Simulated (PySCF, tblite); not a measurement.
# C5H11ClGeSi: geometry, infrared bands and NMR shifts

What infrared bands and NMR shifts should C5H11ClGeSi (`C=C(Cl)[C@@H]1[SiH2]C[CH2][GeH2]1`) show?

Programs: tblite 0.8.0 and PySCF 2.14.0, with density-fitted response routines of our own. Each step states its level of theory. These are calculated values for one molecule in the gas phase, unless marked as measured. Atoms count from 0, in the outputs and in this text.

## 1. Starting geometry

19 atoms, charge 0, multiplicity 1; geometry from: force field or distance geometry start.

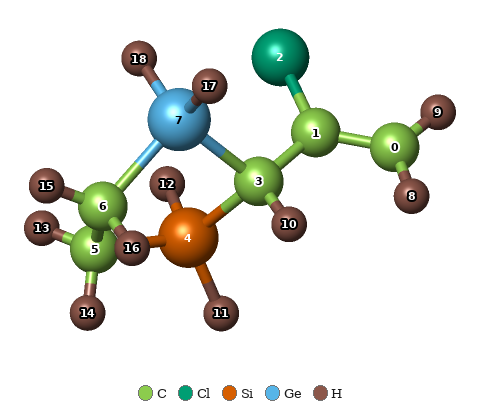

The starting geometry (carbon green, chlorine teal, silicon orange, germanium blue, hydrogen brown), atoms numbered.

## 2. Relaxing the molecule with GFN2-xTB

The job: settings as JSON, then the geometry in Å.

```
{"job": {"kind": "relax", "xc": "GFN2-xTB", "basis": "xTB"}, "charge": 0, "multiplicity": 1}
C      3.077800    -0.016600     0.885400
C      2.015300     0.490000     0.209500
Cl     2.162900     1.852200    -0.863000
C      0.700800    -0.130200     0.393200
Si    -0.040300    -0.817600    -1.176400
C     -1.886000    -0.699400    -0.989600
C     -2.209100    -0.029600     0.311600
Ge    -0.713000     1.149100     0.776900
H      2.888100    -0.883100     1.548400
H      4.054400     0.418000     0.782100
H      0.718900    -0.944100     1.179300
H      0.428300    -2.176200    -1.478100
H      0.296900     0.143200    -2.261600
H     -2.380500    -0.175900    -1.814300
H     -2.269500    -1.730400    -0.957200
H     -3.176700     0.494600     0.342300
H     -2.213100    -0.822000     1.113000
H     -0.733900     1.592300     2.231400
H     -0.730900     2.295000    -0.240500
```

Launch:

```
$ OMP_NUM_THREADS=1 python probes_run.py task.json out
```

One launch serves the whole session: the jobs run in the order shown.

The log of the run:

```text
step      E/eV     max force
  0    -665.49984    2.450
  1    -665.68323    1.791
  2    -665.76070    0.718
  3    -665.80709    0.546
  4    -665.86278    0.533
  5    -665.88418    0.413
  6    -665.90672    0.405
  7    -665.92256    0.299
  8    -665.93691    0.301
  9    -665.94580    0.232
 10    -665.95113    0.215
 11    -665.95523    0.192
 12    -665.95938    0.155
 13    -665.96228    0.126
 14    -665.96374    0.074
 15    -665.96455    0.075
 16    -665.96534    0.065
 17    -665.96626    0.069
 18    -665.96720    0.067
 19    -665.96796    0.070
 20    -665.96854    0.067
 21    -665.96903    0.050
 22    -665.96954    0.055
 23    -665.97006    0.059
 24    -665.97059    0.080
 25    -665.97112    0.074
 26    -665.97162    0.048
 27    -665.97212    0.059
 28    -665.97271    0.070
 29    -665.97344    0.090
 30    -665.97425    0.084
 31    -665.97507    0.062
 32    -665.97588    0.071
 33    -665.97682    0.089
 34    -665.97798    0.115
 35    -665.97914    0.095
 36    -665.98000    0.056
 37    -665.98056    0.047
 38    -665.98109    0.080
 39    -665.98171    0.098
 40    -665.98231    0.078
 41    -665.98281    0.054
 42    -665.98332    0.058
 43    -665.98402    0.082
 44    -665.98503    0.106
 45    -665.98623    0.090
 46    -665.98742    0.081
 47    -665.98866    0.077
 48    -665.99012    0.091
 49    -665.99187    0.109
 50    -665.99377    0.116
 51    -665.99551    0.080
 52    -665.99686    0.108
 53    -665.99735    0.188
 54    -665.99940    0.119
 55    -666.00065    0.067
 56    -666.00228    0.068
 57    -666.00307    0.065
 58    -666.00388    0.056
 59    -666.00448    0.054
 60    -666.00498    0.042
 61    -666.00523    0.038
 62    -666.00550    0.038
 63    -666.00571    0.040
 64    -666.00596    0.037
 65    -666.00621    0.035
 66    -666.00645    0.028
 67    -666.00665    0.030
 68    -666.00688    0.038
 69    -666.00719    0.054
 70    -666.00761    0.051
 71    -666.00806    0.044
 72    -666.00843    0.043
 73    -666.00874    0.053
 74    -666.00915    0.071
 75    -666.00971    0.070
 76    -666.01032    0.050
 77    -666.01079    0.048
 78    -666.01124    0.043
 79    -666.01177    0.056
 80    -666.01250    0.067
 81    -666.01331    0.061
 82    -666.01410    0.066
 83    -666.01481    0.064
 84    -666.01569    0.063
 85    -666.01700    0.081
 86    -666.01849    0.075
 87    -666.02003    0.091
 88    -666.02146    0.091
 89    -666.02297    0.082
 90    -666.02370    0.127
 91    -666.02522    0.115
 92    -666.02673    0.062
 93    -666.02838    0.061
 94    -666.02948    0.070
 95    -666.03105    0.088
 96    -666.03314    0.097
 97    -666.03606    0.104
 98    -666.03401    0.205
 99    -666.04058    0.117
100    -666.04265    0.089
101    -666.04664    0.111
102    -666.04828    0.107
103    -666.05010    0.099
104    -666.05136    0.078
105    -666.05341    0.099
106    -666.05596    0.147
107    -666.05847    0.163
108    -666.06030    0.081
109    -666.06158    0.089
110    -666.06260    0.064
111    -666.06369    0.068
112    -666.06477    0.056
113    -666.06528    0.048
114    -666.06572    0.046
115    -666.06610    0.043
116    -666.06643    0.040
117    -666.06677    0.035
118    -666.06706    0.032
119    -666.06730    0.040
120    -666.06753    0.037
121    -666.06778    0.035
122    -666.06803    0.040
123    -666.06826    0.032
124    -666.06845    0.029
125    -666.06860    0.027
126    -666.06875    0.029
127    -666.06894    0.035
128    -666.06920    0.035
129    -666.06952    0.043
130    -666.06987    0.046
131    -666.07020    0.039
132    -666.07048    0.038
133    -666.07071    0.028
134    -666.07093    0.043
135    -666.07120    0.045
136    -666.07152    0.048
137    -666.07186    0.041
138    -666.07211    0.031
139    -666.07233    0.034
140    -666.07255    0.037
141    -666.07281    0.042
142    -666.07306    0.041
143    -666.07329    0.037
144    -666.07350    0.034
145    -666.07372    0.030
146    -666.07398    0.030
147    -666.07423    0.033
148    -666.07445    0.036
149    -666.07464    0.028
150    -666.07485    0.043
151    -666.07521    0.052
152    -666.07556    0.048
153    -666.07592    0.052
154    -666.07620    0.038
155    -666.07643    0.033
156    -666.07661    0.033
157    -666.07676    0.034
158    -666.07685    0.019
159    -666.07689    0.013
160    -666.07691    0.011
161    -666.07693    0.012
162    -666.07695    0.008
```

Relaxation path: (not every step is listed)

```tsv
step	energy from step 0 (eV)	largest force (eV/Å)
0	0.0000	2.4504
1	-0.1834	1.7913
2	-0.2609	0.7183
3	-0.3073	0.5456
4	-0.3629	0.5334
5	-0.3843	0.4132
6	-0.4069	0.4045
7	-0.4227	0.2985
8	-0.4371	0.3008
22	-0.4697	0.0548
36	-0.4802	0.0558
50	-0.4939	0.1162
64	-0.5061	0.0373
78	-0.5114	0.0434
92	-0.5269	0.0621
106	-0.5561	0.1474
120	-0.5677	0.0371
134	-0.5711	0.0426
148	-0.5746	0.0363
157	-0.5769	0.0343
158	-0.5770	0.0191
159	-0.5771	0.0132
160	-0.5771	0.0106
161	-0.5771	0.0116
162	-0.5771	0.0081
```

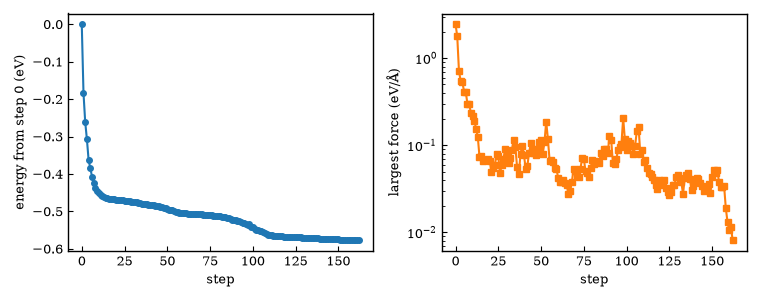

Energy and force, step by step.

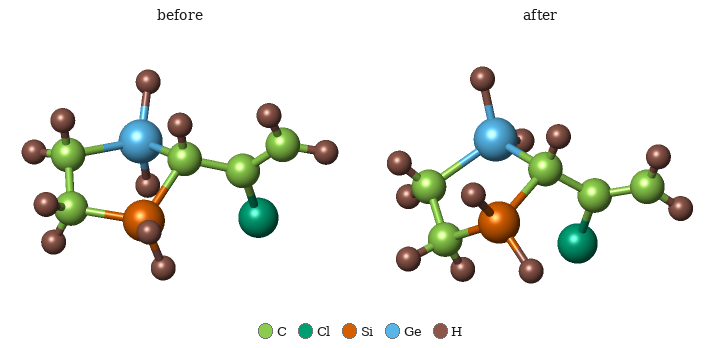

The geometry before (left) and after (right).

Close pairs (by a distance rule), those that changed most:

```tsv
bond	before (Å)	after (Å)	change (Å)
C3–Ge7	1.945	2.005	+0.060
C3–Si4	1.867	1.924	+0.057
Si4–C5	1.859	1.905	+0.046
C3–H10	1.132	1.089	-0.042
C0–C1	1.357	1.322	-0.035
C6–H16	1.127	1.092	-0.035
C0–H8	1.107	1.076	-0.032
C5–C6	1.499	1.530	+0.031
```

The final coordinates are the input of the step that follows.

## 3. Vibrational analysis with GFN2-xTB

The job: settings as JSON, then the geometry in Å.

```
{"job": {"kind": "ir", "xc": "GFN2-xTB", "basis": "xTB"}, "charge": 0, "multiplicity": 1}
C      3.095042     0.515775     0.353106
C      1.805163     0.532695     0.062582
Cl     1.196848     1.673070    -1.091997
C      0.742906    -0.327151     0.601937
Si    -0.061911    -1.393611    -0.781937
C     -1.603178    -0.377568    -1.250606
C     -2.232517     0.220142     0.009601
Ge    -0.794087     0.776951     1.265121
H      3.480276    -0.183787     1.073663
H      3.798827     1.187886    -0.103946
H      1.156516    -0.957617     1.388174
H     -0.444760    -2.681875    -0.189134
H      0.857006    -1.573118    -1.906340
H     -1.304702     0.428592    -1.921744
H     -2.337328    -0.974542    -1.792869
H     -2.912518     1.035103    -0.239149
H     -2.827795    -0.543754     0.514485
H     -1.135615     0.400584     2.692541
H     -0.487977     2.251476     1.309050
```

The log of the run:

```text
mode    cm-1     km/mol
  1      31.6      0.68
  2      66.9      0.50
  3     124.2      0.37
  4     127.8      1.67
  5     170.7      0.91
  6     225.5      0.88
  7     312.6      7.32
  8     341.6      8.62
  9     385.8      6.07
 10     425.8     11.38
 11     478.6     59.83
 12     497.8     19.57
 13     524.8      0.55
 14     549.3      5.82
 15     568.9     11.88
 16     605.6     42.47
 17     625.0     97.75
 18     650.8     32.72
 19     665.0     88.82
 20     684.0     24.14
 21     716.4    195.71
 22     746.3     19.24
 23     761.0    231.18
 24     783.6    230.80
 25     827.1     79.11
 26     845.6     16.76
 27     855.1    176.88
 28     955.8     26.85
 29    1030.5     32.35
 30    1041.1      6.45
 31    1059.5     32.68
 32    1125.3      8.92
 33    1144.4    111.74
 34    1202.7      5.46
 35    1253.6      0.63
 36    1272.3      2.64
 37    1392.2      1.90
 38    1465.7      0.48
 39    1483.2      9.12
 40    1688.9    112.76
 41    1889.1    348.01
 42    1973.6    498.69
 43    2220.0    396.96
 44    2269.3    297.29
 45    2947.3     29.05
 46    2970.5     24.84
 47    2973.4     42.69
 48    2974.1     70.24
 49    2991.3     32.25
 50    3114.2      2.75
 51    3145.5     22.07
```

The strongest bands and the atoms that carry them (share of the mass-weighted mode):

```tsv
cm⁻¹	km/mol	atoms
716	195.7	C3 22 %, H8 12 %
761	231.2	H12 43 %, H11 38 %
784	230.8	Si4 23 %, C5 16 %, C3 15 %
855	176.9	H18 49 %, H17 46 %
1889	348.0	H17 77 %, H18 22 %
1974	498.7	H18 77 %, H17 21 %
2220	397.0	H11 97 %
2269	297.3	H12 97 %
```

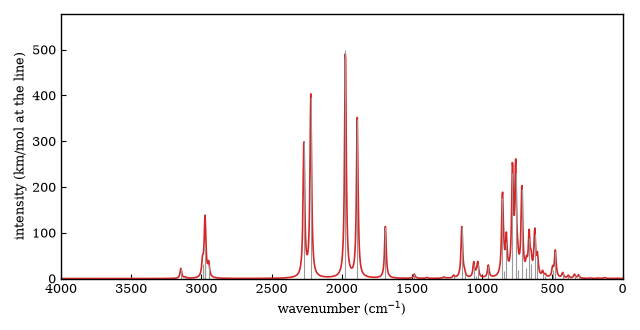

The infrared spectrum from these modes, unscaled. Lines are broadened to a width of 14 cm⁻¹ (Lorentzian).

## 4. Nuclear shieldings: PBE0/pcSseg-1

Same as in step 3 but for these lines:

```diff
@@ -1,2 +1,2 @@
-{"job": {"kind": "ir", "xc": "GFN2-xTB", "basis": "xTB"}, "charge": 0, "multiplicity": 1}
+{"job": {"kind": "nmr", "xc": "PBE0", "basis": "pcSseg-1"}, "charge": 0, "multiplicity": 1}
 C      3.095042     0.515775     0.353106
```

With the program's defaults for keys left out, this is: GIAO PBE0/pcSseg-1 NMR shielding, non-relativistic, gas phase.

The log of the run:

```text
coarse grid: 73240 points
cycle   1  E = -3022.6840571715  dE =  2.032e-01  |g| = 9.590e-01  |ddm| = 4.170e+00
cycle   2  E = -3022.6314914794  dE =  5.257e-02  |g| = 1.034e+00  |ddm| = 1.159e+00
cycle   3  E = -3022.7760876674  dE = -1.446e-01  |g| = 1.317e-01  |ddm| = 7.705e-01
cycle   4  E = -3022.7792219179  dE = -3.134e-03  |g| = 7.239e-02  |ddm| = 1.815e-01
cycle   5  E = -3022.7804166326  dE = -1.195e-03  |g| = 1.325e-02  |ddm| = 7.404e-02
cycle   6  E = -3022.7804598418  dE = -4.321e-05  |g| = 3.420e-03  |ddm| = 1.793e-02
cycle   7  E = -3022.7804623504  dE = -2.509e-06  |g| = 8.796e-04  |ddm| = 4.389e-03
final grid: 151848 points
cycle   8  E = -3022.7804658954  dE = -1.028e-10  |g| = 1.089e-03  |ddm| = 3.341e-03
cycle   9  E = -3022.7804656651  dE =  2.303e-07  |g| = 1.492e-03  |ddm| = 2.683e-03
cycle  10  E = -3022.7804661589  dE = -4.937e-07  |g| = 1.368e-04  |ddm| = 1.539e-03
cycle  11  E = -3022.7804661631  dE = -4.254e-09  |g| = 3.388e-05  |ddm| = 1.443e-04
cycle  12  E = -3022.7804661634  dE = -2.656e-10  |g| = 7.707e-06  |ddm| = 3.885e-05
converged SCF energy = -3022.7804661634

GIAO shielding tensors (ppm)
atom      isotropic    diamagn.    paramagn.     s11        s22        s33       span
  0 C       77.393     249.346    -171.952    -20.448    109.750    142.879    163.327
  1 C       30.272     257.322    -227.050    -85.179     70.261    105.734    190.913
  2 Cl     677.230    1148.585    -471.355    523.211    571.415    937.063    413.852
  3 C      160.509     252.130     -91.621    140.190    153.470    187.865     47.675
  4 Si     363.487     879.105    -515.618    280.926    389.491    420.044    139.118
  5 C      173.771     251.421     -77.651    158.173    175.666    187.473     29.300
  6 C      175.840     249.580     -73.741    156.595    178.016    192.908     36.313
  7 Ge    1422.192    2754.175   -1331.983   1249.005   1424.047   1593.523    344.519
  8 H       26.503      30.454      -3.951     22.967     24.564     31.977      9.010
  9 H       26.712      29.186      -2.474     22.856     24.060     33.222     10.365
 10 H       29.507      33.585      -4.078     24.781     27.166     36.574     11.793
 11 H       27.539      29.628      -2.089     23.467     25.007     34.144     10.677
 12 H       27.236      28.826      -1.590     23.597     25.113     32.996      9.399
 13 H       30.254      30.759      -0.505     26.173     28.244     36.346     10.173
 14 H       30.416      28.780       1.636     24.505     27.535     39.208     14.703
 15 H       30.079      29.144       0.935     24.253     27.239     38.743     14.490
 16 H       30.700      30.007       0.693     24.667     28.308     39.126     14.459
 17 H       27.353      29.514      -2.161     20.490     21.722     39.847     19.357
 18 H       27.020      29.058      -2.038     19.829     23.391     37.840     18.012
```

It took 1.9 min on 1 thread of Arm Neoverse N1, shared host; peak memory 1 GiB.

Shifts follow as δ = σ(reference) − σ, with reference shieldings (ppm) from runs at the same level and on the same kind of geometry: ¹H TMS 31.72, ¹³C TMS 186.9, ²⁹Si TMS 349.2, ⁷³Ge GeMe4 1331, ³⁵Cl HCl 950. The references are single molecules in the gas phase.

```tsv
atoms	environment	σ (ppm)	δ (ppm)
C1	fully substituted alkene carbon	30.3	156.7
C0	terminal =CH2 carbon	77.4	109.5
C3	allylic sp3 CH bonded to Ge and Si	160.5	26.4
C5	sp3 CH2 bonded to Si	173.8	13.2
C6	sp3 CH2 bonded to Ge	175.8	11.1
H8	hydrogen on a terminal =CH2 carbon	26.50	5.21
H9	hydrogen on a terminal =CH2 carbon	26.71	5.00
H18	hydrogen on a germanium bonded to 2 C, in a 5-membered ring	27.02	4.70
H12	hydrogen on a silicon bonded to 2 C, in a 5-membered ring	27.24	4.48
H17	hydrogen on a germanium bonded to 2 C, in a 5-membered ring	27.35	4.36
H11	hydrogen on a silicon bonded to 2 C, in a 5-membered ring	27.54	4.18
H10	hydrogen on an allylic sp3 CH bonded to Ge and Si	29.51	2.21
H15	hydrogen on an sp3 CH2 bonded to Ge	30.08	1.64
H13	hydrogen on an sp3 CH2 bonded to Si	30.25	1.46
H14	hydrogen on an sp3 CH2 bonded to Si	30.42	1.30
H16	hydrogen on an sp3 CH2 bonded to Ge	30.70	1.02
Cl2	chlorine bonded to C	677	273
Si4	silicon bonded to 2 C, 2 H, in a 5-membered ring	363.5	-14.3
Ge7	germanium bonded to 2 C, 2 H, in a 5-membered ring	1422	-91
```

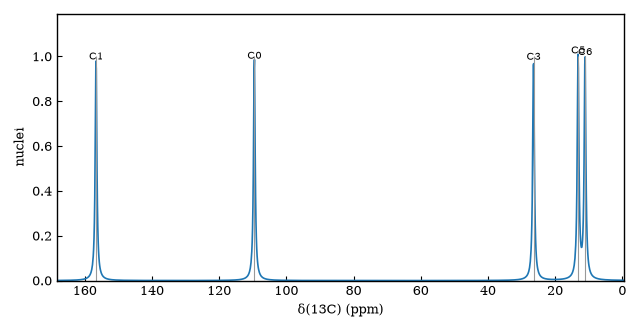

¹³C lines at the computed shifts, without couplings. Lines are broadened to a width of 0.58 ppm (Lorentzian).

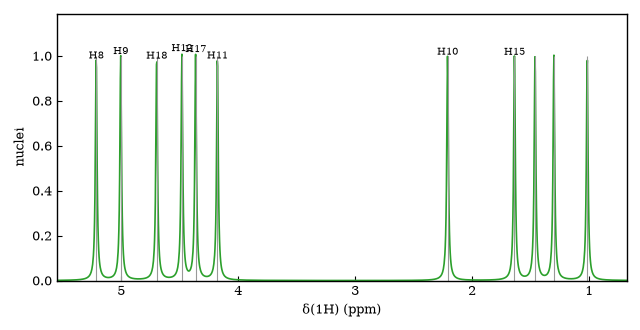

¹H lines at the computed shifts, without couplings. Lines are broadened to a width of 0.02 ppm (Lorentzian).

Charges from the same density, by scheme (e):

```tsv
atoms	Mulliken	IAO	Hirshfeld	ESP fit
C0	-0.03	-0.37	-0.13	-0.47
C1	-0.23	0.02	0.02	0.01
Cl2	-0.08	-0.04	0.01	-0.07
C3	-0.70	-0.61	-0.19	-0.12
Si4	0.71	0.74	0.32	0.35
C5	-0.50	-0.53	-0.17	-0.26
C6	-0.47	-0.49	-0.15	-0.18
Ge7	0.45	0.61	0.32	0.28
```

Mulliken charges:

C0 -0.03; C1 -0.23; Cl2 -0.08; C3 -0.70; Si4 0.71; C5 -0.50; C6 -0.47; Ge7 0.45; H8 0.11; H9 0.12; H10 0.15; H11 -0.07; H12 -0.06; H13 0.16; H14 0.14; H15 0.15; H16 0.14; H17 -0.01; H18 0.01

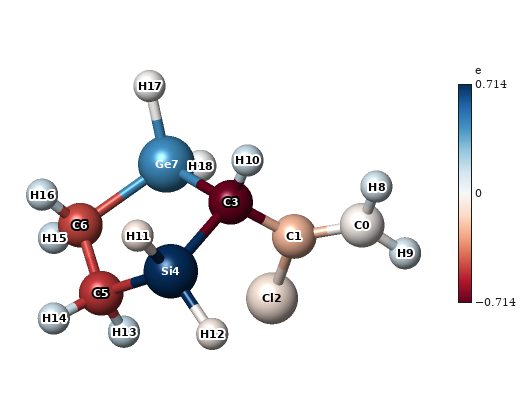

Mulliken charges, as colours on the atoms.

Mayer bond orders: C0–C1 1.94, C1–Cl2 1.04, C1–C3 0.98, C3–Si4 0.81, Si4–C5 0.91, C5–C6 1.01, C6–Ge7 0.96, Ge7–C3 0.84.

Ring of atoms C3, Si4, C5, C6, Ge7: NICS(0) -4.6, NICS(1) -3.4, NICS(1)zz -3.5 ppm (means of both faces).

The fields below are evaluated on a grid from the run's orbitals.

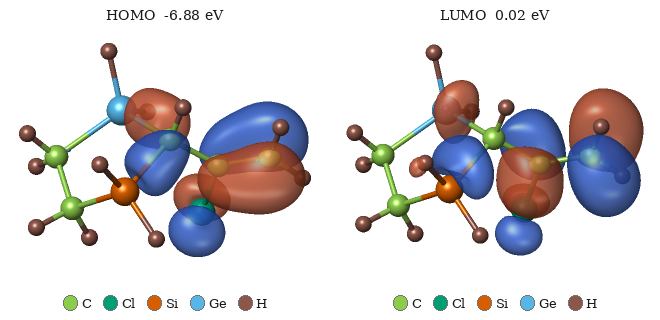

PBE0/pcSseg-1 orbitals near the gap, drawn at the value that encloses 70 % of each; the two colours are the two signs.

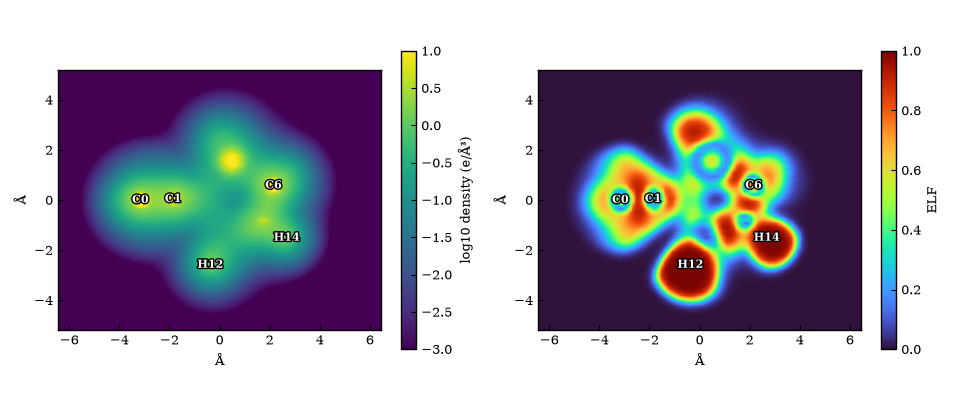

Density (left) and ELF (right) in a plane through or near 5 of the atoms.

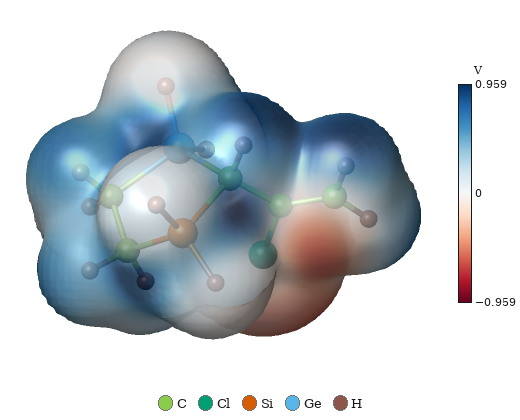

The potential that a unit positive charge feels on the 0.002 e/bohr³ surface, from -0.58 V near C0 to 0.96 V near H11.

## 5. What came out

```
                                 quantity                                                                 value
strongest single infrared mode (GFN2-xTB)                                                 1974 cm⁻¹, 499 km/mol
             zero-point energy (GFN2-xTB)                                                         84.6 kcal/mol
   ¹³C shifts against TMS (PBE0/pcSseg-1)                                    156.7, 109.5, 26.4, 13.2, 11.1 ppm
    ¹H shifts against TMS (PBE0/pcSseg-1)  5.21, 5.00, 4.70, 4.48, 4.36, 4.18, 2.21, 1.64, 1.46, 1.30, 1.02 ppm
  ³⁵Cl shifts against HCl (PBE0/pcSseg-1)                                                               273 ppm
  ²⁹Si shifts against TMS (PBE0/pcSseg-1)                                                             -14.3 ppm
⁷³Ge shifts against GeMe4 (PBE0/pcSseg-1)                                                               -91 ppm
    surface potential, least and greatest                                                    -0.58 V and 0.96 V
```

**Reading.** The optimisation took 162 steps and gained 0.577 eV; among the close pairs (by a distance rule), C3–Ge7 changed most, from 1.945 to 2.005 Å. No mode is imaginary among the 51: a minimum at this level. The strongest single mode, at 1974 cm⁻¹, moves mainly H18. Unscaled tight-binding wavenumbers are off by several per cent, some by more. Its intensities can rank the bands wrongly. C1 (fully substituted alkene carbon) lies farthest downfield among carbon, at 156.7 ppm; as expected for a trigonal carbon in a double bond. At PBE0/pcSseg-1: The widest tensor belongs to Cl2: span 414 ppm, with a paramagnetic part of -471 ppm. Spin-orbit coupling is left out, which matters for shieldings and couplings at and beside the heavy atoms.
